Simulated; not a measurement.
# CH6AlBO: energies of removing a hydrogen, by script

The task is energies of removing a hydrogen, for CH6AlBO. SMILES: [BH2][AlH][O]C.

Program: the Python package of the program. Level of theory: MP2/aug-cc-pVDZ. These are calculated values, not measurements.

### Step 1. The structure

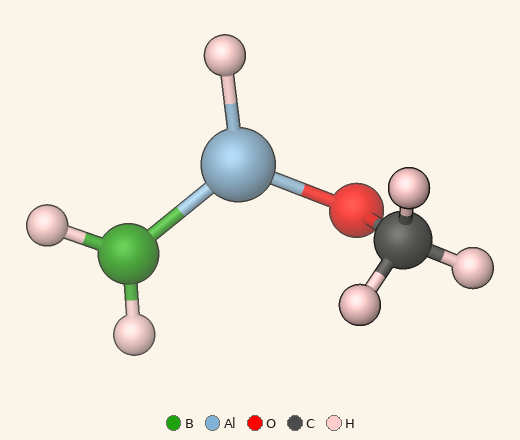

The structure that the script starts from, seen from a chosen angle (boron green, aluminium light blue, oxygen red, carbon dark grey, hydrogen pink).

The script holds or builds the structure itself.

### Step 2. Script

bde.py reads:

```python
import dft as az
from ase import Atoms


def single_point(molecule, charge=0, unpaired=0):
    calc = (
        molecule.calculation()
        .basis(gaussian="aug-cc-pVDZ")
        .correlation("mp2")
    )
    if charge:
        calc = calc.charge(charge)
    if unpaired:
        calc = calc.spin("collinear", total=unpaired)
    report = calc.run(threads=1, backend="cpu").report
    if report["published_state_doubts"]:
        print("  doubts:", report["published_state_doubts"])
    return report["free_energy_ev"]

def without(molecule, index):
    rest = az.Crystal.molecule()
    for i, site in enumerate(molecule.cartesian_sites):
        if i != index:
            rest = rest.atom(site.symbol, site.position_ang)
    return rest

atoms = Atoms(["B", "Al", "O", "C", "H", "H", "H", "H", "H", "H"], positions=[
    (-1.844, 0.9157, -0.7596),
    (0.0183, 0.2422, -1.0609),
    (0.5569, -1.266, -0.1633),
    (1.221, -0.8819, 1.0797),
    (-2.2517, 1.9218, -1.3607),
    (-2.6241, 0.4192, -0.0317),
    (1.047, 1.0064, -2.0443),
    (1.5185, -1.7918, 1.6057),
    (2.0455, -0.2286, 0.9842),
    (0.3958, -0.3883, 1.7538),
])
molecule = az.Crystal.molecule_from_ase(atoms)

whole = single_point(molecule, 0)
hydrogen = single_point(az.Crystal.molecule().atom("H", (0, 0, 0)), 0, 1)
print(f"E(molecule) = {whole:.5f} eV, E(H) = {hydrogen:.5f} eV")
for index in [5, 6, 9]:
    radical = single_point(without(molecule, index), 0, 1)
    print(f"H{index}: homolysis {23.060548 * (radical + hydrogen - whole):.1f} kcal/mol")
```

### Step 3. The run

The run is started by

```sh
> python bde.py
```

The log of the run:

```text
E(molecule) = -10430.13128 eV, E(H) = -13.58758 eV
H5: homolysis 99.6 kcal/mol
H6: homolysis 80.0 kcal/mol
H9: homolysis 97.7 kcal/mol
```

It took 46 s on 1 thread of Arm Neoverse V1, shared host; peak memory 0.4 GiB.

### Step 4. What the script built

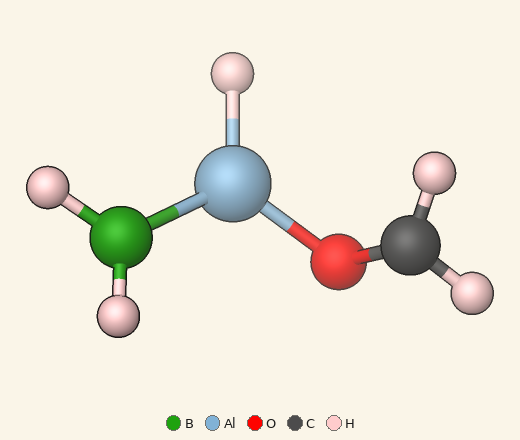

The system of run 5 as the script built it (9 atoms; boron green, aluminium light blue, oxygen red, carbon dark grey, hydrogen pink).

Lines on the test bed's own set-up are left out of the output.

### Step 5. The engine's runs

From the records of these 5 runs:

| run | system | unpaired or total moment | energy (eV) | <S²> | iterations in all | CPU time (s) |
| --- | --- | --- | --- | --- | --- | --- |
| 1 | CH6AlBO | not set | -10430.1313 | 0.00 | 11 | 5.2 |
| 2 | H | 1 | -13.5876 | 0.75 | 10 | 0.01 |
| 3 | CH5AlBO | 1 | -10412.2260 | 0.76 | 41 | 16 |
| 4 | CH5AlBO | 1 | -10413.0759 | 0.76 | 44 | 15 |
| 5 | CH5AlBO | 1 | -10412.3089 | 0.76 | 25 | 9.9 |

Totals carry meaning only in balanced differences at one level of theory.

### Step 6. Outcome

```
                                              quantity                               value
weakest bond to hydrogen among those tried (homolysis)  H6 (counted from 0), 80.0 kcal/mol
                                         runs compared                                   5
```

What this shows: Atoms are numbered as in the script, from 0. The fragments aren't relaxed and zero-point energy is left out, so these aren't bond dissociation enthalpies. All 5 runs converged (10 to 44 cycles). The geometry is a force-field or estimated start, not a minimum of this method, and the basis set is short of its limit. All parts are taken at fixed geometry, without zero-point energy.
